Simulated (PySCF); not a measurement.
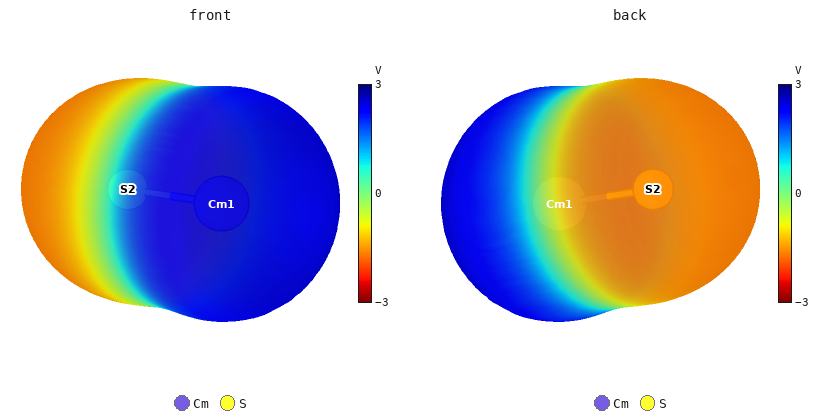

*CmS (multiplicity 9). The molecular electrostatic potential painted on the density surface at 0.002 e/bohr³, seen from the front and from behind; the colour scale runs from red (negative) to blue (positive).*

Computed with PySCF, PBE0/ANO-RCC-VDZP, spin-free X2C-1e, Gaussian nucleus, at a bond length of 2.334 Å.

```xyz
2

Cm    0.0000    0.0000   -0.2674
S     0.0000    0.0000    2.0666
```

### Describe the electrostatic potential map.

The most negative region (about −1.7 V) lies over S2, the most positive (about +2.5 V) over Cm1.
